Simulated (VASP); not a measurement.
Single-point calculation of BeTe

BeTe (F-43m, 2 atoms in the cell), computed with DFT, plane waves, PAW, settings varied from a r2SCAN run (VASP 6.6.1).

The structure was built on a prototype by a generator. The geometry comes from this level: r2SCAN (a point of a series of strains).

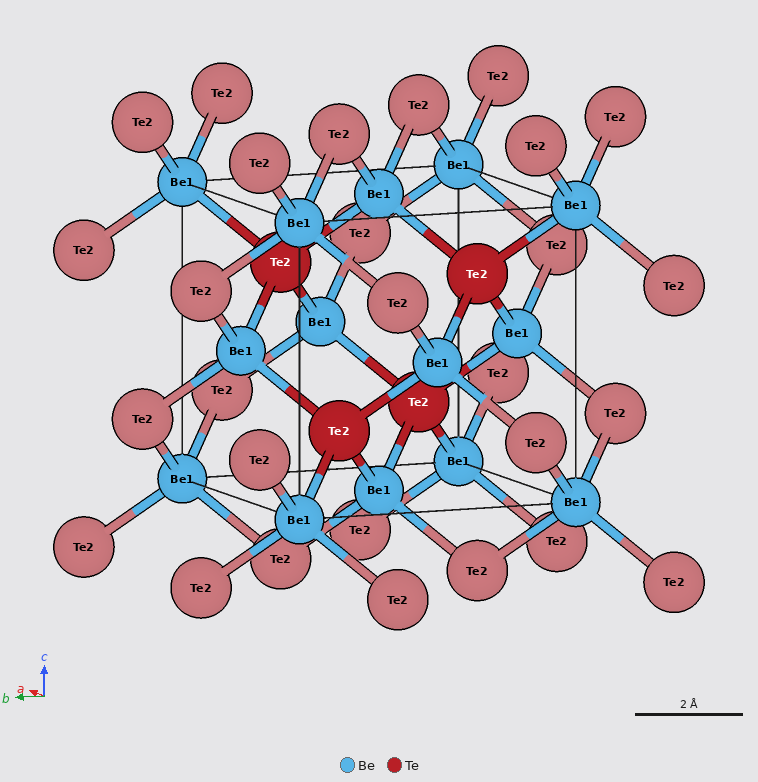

Fig. 1: The input geometry (ball-and-stick view of the cell 4 times as large as that of the calculation, set on its symmetry axes, seen at an oblique angle; neighbours outside the cell are drawn fainter; atoms are numbered from 1 in the order of the input). Near neighbours in the crystal (not all of them lie inside the picture): Be has 4 Te at 2.44 Å; Te has 4 Be at 2.44 Å.

## Summary

| quantity | value |
| --- | --- |
| outcome | converged |
| space group (tolerance 0.01 Å) | F-43m (216) |
| electrons treated | 8 |
| free energy | −30.6822 eV |
| Fermi energy | 5.013 eV |
| band gap | 2.33 eV |
| pressure | 1.11 GPa |
| largest force (length of the vector) | under 0.001 eV/Å |
| hardware | 1 CPU thread, shared host |
| wall time | 69 s |
| peak memory | 0.29 GiB |

## Notes

Settings chosen away from the usual ones: ISYM = 1; ALGO = Conjugate; ADDGRID = .TRUE..

## INCAR
```
ENCUT = 520.000000
SIGMA = 0.010000
EDIFF = 1.00e-07
METAGGA = R2SCAN
PREC = Accurate
IBRION = -1
ISIF = 2
ISMEAR = 0
NBANDS = 11
NELM = 120
NSW = 0
LASPH = .TRUE.
LCHARG = .FALSE.
LWAVE = .FALSE.
LREAL = .FALSE.
ISYM = 1
ALGO = Conjugate
ADDGRID = .TRUE.
```

## KPOINTS
```
KPOINTS created by Atomic Simulation Environment
0
Gamma
8 8 8
0 0 0
```

## POSCAR
```
Be Te
 1.0000000000000000
     0.0000000000000000    2.8144805042000001    2.8144805042000001
     2.8144805042000001    0.0000000000000000    2.8144805042000001
     2.8144805042000001    2.8144805042000001    0.0000000000000000
 Be  Te
   1   1
Cartesian
  0.0000000000000000  0.0000000000000000  0.0000000000000000
  1.4072402521000000  1.4072402521000000  1.4072402521000000
```

Command:
```bash
mpirun -np 1 vasp_std
```

## OSZICAR
```
N       E                     dE             d eps       ncg     rms           ort
DAV:   1    -0.197273697702E+01   -0.19727E+01   -0.38179E+03   319   0.667E+02
DAV:   2    -0.305150044015E+02   -0.28542E+02   -0.27391E+02   319   0.971E+01
DAV:   3    -0.317751361586E+02   -0.12601E+01   -0.12581E+01   319   0.217E+01
DAV:   4    -0.317872155122E+02   -0.12079E-01   -0.12078E-01   319   0.244E+00
DAV:   5    -0.317873882800E+02   -0.17277E-03   -0.17276E-03   319   0.270E-01
SDA:   6    -0.306260062575E+02    0.11614E+01   -0.17276E-03   319   0.111E+00   0.000E+00
CGA:   7    -0.306737398478E+02   -0.47734E-01   -0.47355E-01   319   0.146E-01   0.169E-02
CGA:   8    -0.306809602875E+02   -0.72204E-02   -0.71985E-02   319   0.236E-02   0.790E-04
CGA:   9    -0.306820218702E+02   -0.10616E-02   -0.10572E-02   319   0.304E-03   0.223E-04
CGA:  10    -0.306821636592E+02   -0.14179E-03   -0.14202E-03   319   0.433E-04  -0.121E-05
CGA:  11    -0.306821830657E+02   -0.19407E-04   -0.19510E-04   319   0.664E-05  -0.633E-06
CGA:  12    -0.306821855735E+02   -0.25078E-05   -0.24314E-05   319   0.821E-06   0.114E-05
SDA:  13    -0.306821858400E+02   -0.26651E-06   -0.27543E-06   319   0.199E-06   0.363E-06
SDA:  14    -0.306821859195E+02   -0.79441E-07   -0.74277E-07   319   0.548E-07   0.779E-07
   1 F= -.30682186E+02 E0= -.30682186E+02  d E =-.576177E-18
```

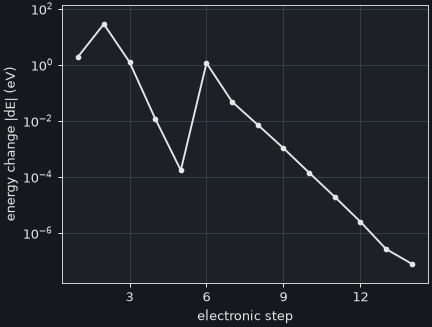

Fig. 2: Convergence of the self-consistent field: energy change |dE| against the electronic step. It takes 14 electronic steps. The density is held fixed in the first few steps, and dE rises again when its update begins.

## Parts of OUTCAR
```
k-points           NKPTS =     29   k-points in BZ     NKDIM =     29   number of bands    NBANDS=     11

   NELECT =       8.0000    total number of electrons

   dimension x,y,z NGX =    30 NGY =   30 NGZ =   30
   dimension x,y,z NGXF=    60 NGYF=   60 NGZF=   60

  energy-cutoff  :      520.00
  volume of cell :       44.59
      direct lattice vectors                 reciprocal lattice vectors
     0.000000000  2.814480504  2.814480504    -0.177652678  0.177652678  0.177652678
     2.814480504  0.000000000  2.814480504     0.177652678 -0.177652678  0.177652678
     2.814480504  2.814480504  0.000000000     0.177652678  0.177652678 -0.177652678

 k-points in reciprocal lattice and weights: KPOINTS created by Atomic Simulation Env
   0.00000000  0.00000000  0.00000000       0.002
   0.12500000  0.00000000  0.00000000       0.016
   0.25000000  0.00000000  0.00000000       0.016
   0.37500000  0.00000000  0.00000000       0.016
   0.50000000  0.00000000  0.00000000       0.008
   0.12500000  0.12500000  0.00000000       0.012
   0.25000000  0.12500000  0.00000000       0.047
   0.37500000  0.12500000  0.00000000       0.047
   0.50000000  0.12500000  0.00000000       0.047
  -0.37500000  0.12500000  0.00000000       0.047
  -0.25000000  0.12500000  0.00000000       0.047
  -0.12500000  0.12500000  0.00000000       0.023
   0.25000000  0.25000000  0.00000000       0.012
   0.37500000  0.25000000  0.00000000       0.047
   0.50000000  0.25000000  0.00000000       0.047
  -0.37500000  0.25000000  0.00000000       0.047
  -0.25000000  0.25000000  0.00000000       0.023
   0.37500000  0.37500000  0.00000000       0.012
   0.50000000  0.37500000  0.00000000       0.047
  -0.37500000  0.37500000  0.00000000       0.023
   0.50000000  0.50000000  0.00000000       0.006
   0.37500000  0.25000000  0.12500000       0.047
   0.50000000  0.25000000  0.12500000       0.094
  -0.37500000  0.25000000  0.12500000       0.047
   0.50000000  0.37500000  0.12500000       0.047
  -0.37500000  0.37500000  0.12500000       0.094
  -0.25000000  0.37500000  0.12500000       0.047
  -0.37500000  0.50000000  0.12500000       0.023
  -0.25000000  0.50000000  0.25000000       0.012

 E-fermi :   5.0129

 k-point     1 :       0.0000    0.0000    0.0000
  band No.  band energies     occupation
      1      -7.8428      2.00000
      2       4.9565      2.00000
      3       4.9565      2.00000
      4       4.9565      2.00000
      5       8.9702      0.00000
      6       8.9702      0.00000
      7       8.9702      0.00000
      8       9.4788      0.00000
      9      13.9991      0.00000
     10      15.7054      0.00000
     11      15.7056      0.00000

 k-point     2 :       0.1250    0.0000    0.0000
  band No.  band energies     occupation
      1      -7.6849      2.00000
      2       3.6260      2.00000
      3       4.7160      2.00000
      4       4.7160      2.00000
      5       8.9887      0.00000
      6       9.3286      0.00000
      7       9.3286      0.00000
      8      10.6906      0.00000
      9      14.4595      0.00000
     10      14.8091      0.00000
     11      14.8091      0.00000

 k-point     3 :       0.2500    0.0000    0.0000
  band No.  band energies     occupation
      1      -7.2485      2.00000
      2       1.5334      2.00000
      3       4.2615      2.00000
      4       4.2615      2.00000
      5       8.7628      0.00000
      6       9.8811      0.00000
      7       9.8811      0.00000
      8      12.6852      0.00000
      9      14.5411      0.00000
     10      14.5411      0.00000
     11      14.7650      0.00000

 k-point     4 :       0.3750    0.0000    0.0000
  band No.  band energies     occupation
      1      -6.6898      2.00000
      2      -0.1409      2.00000
      3       3.9086      2.00000
      4       3.9086      2.00000
      5       8.5781      0.00000
      6      10.0083      0.00000
      7      10.0083      0.00000
      8      13.4869      0.00000
      9      15.5369      0.00000
     10      15.6769      0.00000
     11      15.6769      0.00000

 k-point     5 :       0.5000    0.0000    0.0000
  band No.  band energies     occupation
      1      -6.3959      2.00000
      2      -0.8192      2.00000
      3       3.7814      2.00000
      4       3.7814      2.00000
      5       8.5123      0.00000
      6       9.9699      0.00000
      7       9.9699      0.00000
      8      13.4291      0.00000
      9      16.7423      0.00000
     10      17.2478      0.00000
     11      17.2485      0.00000

 k-point     6 :       0.1250    0.1250    0.0000
  band No.  band energies     occupation
      1      -7.6320      2.00000
      2       3.8595      2.00000
      3       4.2801      2.00000
      4       4.2801      2.00000
      5       8.5858      0.00000
      6       9.9724      0.00000
      7       9.9724      0.00000
      8      10.4302      0.00000
      9      13.6490      0.00000
     10      14.8555      0.00000
     11      15.9643      0.00000

 k-point     7 :       0.2500    0.1250    0.0000
  band No.  band energies     occupation
      1      -7.2863      2.00000
      2       2.1592      2.00000
      3       3.7760      2.00000
      4       3.9549      2.00000
      5       8.7116      0.00000
      6      10.0196      0.00000
      7      10.7534      0.00000
      8      11.2973      0.00000
      9      14.0496      0.00000
     10      15.5645      0.00000
     11      15.7498      0.00000

 k-point     8 :       0.3750    0.1250    0.0000
  band No.  band energies     occupation
      1      -6.7546      2.00000
      2       0.4156      2.00000
      3       3.4400      2.00000
      4       3.4755      2.00000
      5       8.9059      0.00000
      6      10.0933      0.00000
      7      10.9299      0.00000
      8      11.9874      0.00000
      9      15.4195      0.00000
     10      15.9616      0.00000
     11      16.5059      0.00000

 k-point     9 :       0.5000    0.1250    0.0000
  band No.  band energies     occupation
      1      -6.3349      2.00000
      2      -0.5947      2.00000
      3       3.0118      2.00000
      4       3.4665      2.00000
      5       8.9449      0.00000
      6      10.0719      0.00000
      7      10.6669      0.00000
      8      13.4259      0.00000
      9      15.3494      0.00000
     10      17.2237      0.00000
     11      17.2769      0.00000

 k-point    10 :      -0.3750    0.1250    0.0000
  band No.  band energies     occupation
      1      -6.4364      2.00000
      2      -0.3681      2.00000
      3       2.8405      2.00000
      4       3.7434      2.00000
      5       9.1007      0.00000
      6      10.1764      0.00000
      7      10.3885      0.00000
      8      13.6738      0.00000
      9      15.2027      0.00000
     10      15.5025      0.00000
     11      17.3243      0.00000

 k-point    11 :      -0.2500    0.1250    0.0000
  band No.  band energies     occupation
      1      -6.9435      2.00000
      2       0.9465      2.00000
      3       3.0046      2.00000
      4       4.2213      2.00000
      5       9.3278      0.00000
      6      10.0254      0.00000
      7      10.3546      0.00000
      8      12.3960      0.00000
      9      13.8094      0.00000
     10      15.5508      0.00000
     11      16.7316      0.00000

 k-point    12 :      -0.1250    0.1250    0.0000
  band No.  band energies     occupation
      1      -7.4328      2.00000
      2       2.6178      2.00000
      3       3.6454      2.00000
      4       4.6760      2.00000
      5       9.4263      0.00000
      6       9.4506      0.00000
      7       9.8334      0.00000
      8      11.5822      0.00000
      9      13.7815      0.00000
     10      14.8213      0.00000
     11      15.5254      0.00000

 k-point    13 :       0.2500    0.2500    0.0000
  band No.  band energies     occupation
      1      -7.0452      2.00000
      2       1.9811      2.00000
      3       3.2155      2.00000
      4       3.2155      2.00000
      5       7.9265      0.00000
      6       9.8072      0.00000
      7      11.9719      0.00000
      8      11.9719      0.00000
      9      14.3929      0.00000
     10      16.5835      0.00000
     11      16.7410      0.00000

 k-point    14 :       0.3750    0.2500    0.0000
  band No.  band energies     occupation
      1      -6.5991      2.00000
      2       0.8203      2.00000
      3       2.6108      2.00000
      4       2.8760      2.00000
      5       8.0809      0.00000
      6       9.5996      0.00000
      7      12.2892      0.00000
      8      12.6011      0.00000
      9      16.1857      0.00000
     10      17.1669      0.00000
     11      17.4020      0.00000

 k-point    15 :       0.5000    0.2500    0.0000
  band No.  band energies     occupation
      1      -6.1665      2.00000
      2      -0.0959      2.00000
      3       1.8595      2.00000
      4       2.8590      2.00000
      5       8.3008      0.00000
      6      10.9935      0.00000
      7      12.0734      0.00000
      8      12.3740      0.00000
      9      16.1336      0.00000
     10      17.4790      0.00000
     11      18.3264      0.00000

 k-point    16 :      -0.3750    0.2500    0.0000
  band No.  band energies     occupation
      1      -6.1044      2.00000
      2      -0.1755      2.00000
      3       1.4055      2.00000
      4       3.1660      2.00000
      5       8.6209      0.00000
      6      11.8382      0.00000
      7      11.9123      0.00000
      8      13.2444      0.00000
      9      14.1572      0.00000
     10      15.2149      0.00000
     11      18.3623      0.00000

 k-point    17 :      -0.2500    0.2500    0.0000
  band No.  band energies     occupation
      1      -6.4753      2.00000
      2       0.4353      2.00000
      3       1.6683      2.00000
      4       3.7067      2.00000
      5       9.1527      0.00000
      6      10.9900      0.00000
      7      11.7058      0.00000
      8      12.1849      0.00000
      9      13.8759      0.00000
     10      15.5831      0.00000
     11      18.2898      0.00000

 k-point    18 :       0.3750    0.3750    0.0000
  band No.  band energies     occupation
      1      -6.2773      2.00000
      2       0.3312      2.00000
      3       2.4656      2.00000
      4       2.4656      2.00000
      5       7.4468      0.00000
      6       8.4488      0.00000
      7      14.1493      0.00000
      8      14.1493      0.00000
      9      16.4865      0.00000
     10      18.0303      0.00000
     11      18.4019      0.00000

 k-point    19 :       0.5000    0.3750    0.0000
  band No.  band energies     occupation
      1      -5.9594      2.00000
      2      -0.1394      2.00000
      3       1.7971      2.00000
      4       2.3784      2.00000
      5       7.6777      0.00000
      6       8.7619      0.00000
      7      14.3928      0.00000
      8      14.4186      0.00000
      9      16.8186      0.00000
     10      18.0391      0.00000
     11      18.5589      0.00000

 k-point    20 :      -0.3750    0.3750    0.0000
  band No.  band energies     occupation
      1      -5.8842      2.00000
      2      -0.0278      2.00000
      3       0.9368      2.00000
      4       2.6351      2.00000
      5       8.0268      0.00000
      6      10.6986      0.00000
      7      13.5125      0.00000
      8      13.9201      0.00000
      9      14.7234      0.00000
     10      16.0355      0.00000
     11      19.4172      0.00000

 k-point    21 :       0.5000    0.5000    0.0000
  band No.  band energies     occupation
      1      -5.8584      2.00000
      2      -0.3962      2.00000
      3       2.2034      2.00000
      4       2.2034      2.00000
      5       7.2875      0.00000
      6       7.9434      0.00000
      7      15.5376      0.00000
      8      15.5376      0.00000
      9      17.4938      0.00000
     10      18.9963      0.00000
     11      19.1790      0.00000

 k-point    22 :       0.3750    0.2500    0.1250
  band No.  band energies     occupation
      1      -6.8863      2.00000
      2       1.2686      2.00000
      3       2.6273      2.00000
      4       3.6915      2.00000
      5       8.9669      0.00000
      6      10.3387      0.00000
      7      10.8111      0.00000
      8      11.7996      0.00000
      9      14.6793      0.00000
     10      16.3907      0.00000
     11      16.8517      0.00000

 k-point    23 :       0.5000    0.2500    0.1250
  band No.  band energies     occupation
      1      -6.3880      2.00000
      2       0.1464      2.00000
      3       2.0692      2.00000
      4       3.2166      2.00000
      5       9.4415      0.00000
      6      10.1079      0.00000
      7      11.4218      0.00000
      8      12.4518      0.00000
      9      15.5596      0.00000
     10      15.9947      0.00000
     11      18.0576      0.00000

 k-point    24 :      -0.3750    0.2500    0.1250
  band No.  band energies     occupation
      1      -6.1348      2.00000
      2      -0.3833      2.00000
      3       1.9562      2.00000
      4       2.9836      2.00000
      5       9.6425      0.00000
      6       9.7573      0.00000
      7      12.2374      0.00000
      8      13.3922      0.00000
      9      14.0226      0.00000
     10      17.2840      0.00000
     11      17.6633      0.00000

 k-point    25 :       0.5000    0.3750    0.1250
  band No.  band energies     occupation
      1      -6.1972      2.00000
      2       0.2474      2.00000
      3       1.9198      2.00000
      4       2.4400      2.00000
      5       8.5162      0.00000
      6       9.4114      0.00000
      7      12.1387      0.00000
      8      14.1016      0.00000
      9      16.4450      0.00000
     10      17.0248      0.00000
     11      18.8301      0.00000

 k-point    26 :      -0.3750    0.3750    0.1250
  band No.  band energies     occupation
      1      -5.9275      2.00000
      2      -0.0032      2.00000
      3       1.2221      2.00000
      4       2.2652      2.00000
      5       9.0084      0.00000
      6      10.8566      0.00000
      7      11.6736      0.00000
      8      13.5533      0.00000
      9      15.1396      0.00000
     10      17.6907      0.00000
     11      18.5903      0.00000

 k-point    27 :      -0.2500    0.3750    0.1250
  band No.  band energies     occupation
      1      -6.0224      2.00000
      2       0.1206      2.00000
      3       1.0591      2.00000
      4       2.6269      2.00000
      5       9.4753      0.00000
      6      10.9609      0.00000
      7      11.7170      0.00000
      8      13.2784      0.00000
      9      14.4062      0.00000
     10      16.0810      0.00000
     11      19.2694      0.00000

 k-point    28 :      -0.3750    0.5000    0.1250
  band No.  band energies     occupation
      1      -5.8406      2.00000
      2      -0.1897      2.00000
      3       1.7061      2.00000
      4       1.8990      2.00000
      5       8.3644      0.00000
      6       8.9593      0.00000
      7      13.9680      0.00000
      8      14.0760      0.00000
      9      16.7622      0.00000
     10      17.7847      0.00000
     11      18.6460      0.00000

 k-point    29 :      -0.2500    0.5000    0.2500
  band No.  band energies     occupation
      1      -5.8227      2.00000
      2       0.1504      2.00000
      3       1.1227      2.00000
      4       1.6427      2.00000
      5      10.6308      0.00000
      6      11.0201      0.00000
      7      11.1783      0.00000
      8      11.6188      0.00000
      9      16.6508      0.00000
     10      17.6268      0.00000
     11      18.6441      0.00000

  Total        0.3080857      0.3080857      0.3080857      0.0000000      0.0000000     -0.0000000
  in kB       11.0702499     11.0702499     11.0702499      0.0000000      0.0000000     -0.0000000
  external PRESSURE =      11.0702499 kB  Pullay stress =       0.0000000 kB

 POSITION                                       TOTAL-FORCE (eV/Angst)
 -----------------------------------------------------------------------------------
      0.00000      0.00000      0.00000         0.000000      0.000000      0.000000
      1.40724      1.40724      1.40724        -0.000000     -0.000000     -0.000000
 -----------------------------------------------------------------------------------
    total drift:                                0.000000      0.000000      0.000000

  FREE ENERGIE OF THE ION-ELECTRON SYSTEM (eV)
  ---------------------------------------------------
  free  energy   TOTEN  =       -30.6821859195 eV

  energy  without entropy=      -30.6821859195  energy(sigma->0) =      -30.68218592
```

Hardware: one MPI rank of Intel Xeon Platinum 8488C. The machine was shared with other jobs.
